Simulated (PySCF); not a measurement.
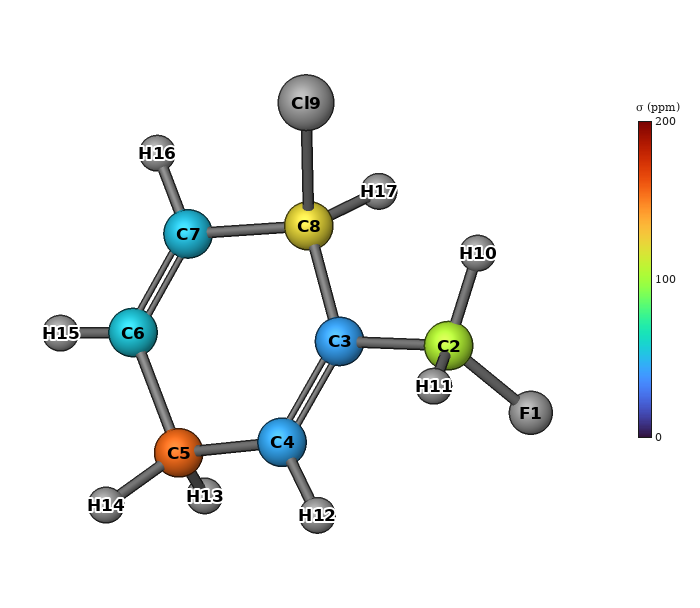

Atoms are coloured by their isotropic NMR shieldings (C only, the others grey). Geometry: a frame of a GFN2-xTB molecular-dynamics simulation, not a minimum. Properties computed with GIAO PBE0/pcSseg-1 NMR shielding, non-relativistic, gas phase (PySCF 2.14.0).

Q: Which C atom is the most shielded (lowest chemical shift)?

A: C5 (155.4 ppm).

Q: Which C atom is the least shielded (highest chemical shift)?

A: C3 (43.0 ppm).

Q: How wide is the range of C shifts?

A: 112.4 ppm.

List the isotropic NMR shieldings of the C atoms.

```csv
atom,σ (ppm)
C2,105.8
C3,43.0
C4,44.8
C5,155.4
C6,55.2
C7,53.1
C8,122.1
```

Run time: the PBE0/pcSseg-1 NMR shielding run behind this (17 atoms in its input) took 1.7 min (wall time) on one thread (processor not recorded).
